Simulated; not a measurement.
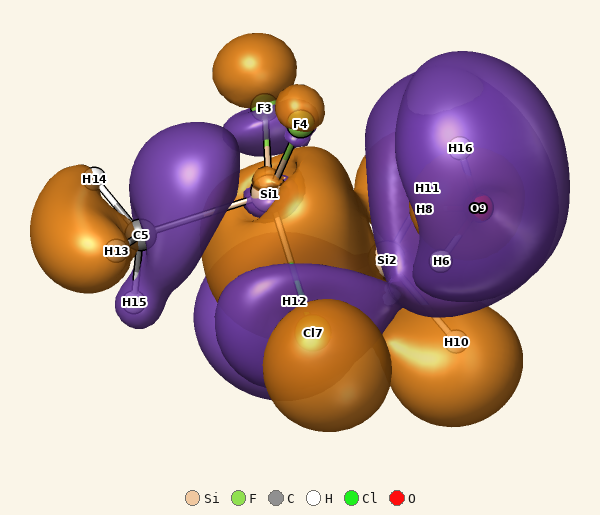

Figure. CH3ClF2Si···H3Si···H3O. One frontier orbital at ±0.05 Å⁻³ᐟ² (orange and purple are the two phases), seen from one side.

A transition-state structure; geometry: PBE0-D4/def2-TZVP.

Computed with RKS PBE0-D4/def2-TZVPP.

```xyz
16

Si    0.1423   -0.3823   -0.6570
Si   -0.6512   -0.3347    1.7250
F     0.2780   -1.9669   -0.2554
F     1.6799   -0.1690   -1.1090
C    -1.1028   -0.5097   -2.0219
H     1.4151    1.8429    0.6465
Cl   -0.1582    1.9615   -0.5957
H     0.9865    0.3597    1.1379
O     1.9055    1.1799    1.2219
H    -0.8185    0.9007    2.5319
H    -0.2536   -1.4867    2.5684
H    -1.9420   -0.6320    1.0435
H    -0.8465    0.1889   -2.8194
H    -1.1352   -1.5300   -2.4067
H    -2.0939   -0.2375   -1.6542
H     2.5945    0.8149    0.6442
```

> Which orbital is it: HOMO or LUMO?

The LUMO, at −1.31 eV. Its weight (Hirshfeld) is mainly on Si2 (about 25 %), Si1 (about 20 %), H8 (about 10 %), O9 (about 10 %), H12 (about 5 %) and Cl7 (about 5 %).

Cost: the PBE0-D4/def2-TZVPP run behind this (16 atoms in its input) took 12 s of wall time on one NVIDIA H100 GPU, with 5 threads of AMD EPYC 7R13. The host and GPU were shared with other jobs. The program was a development build.
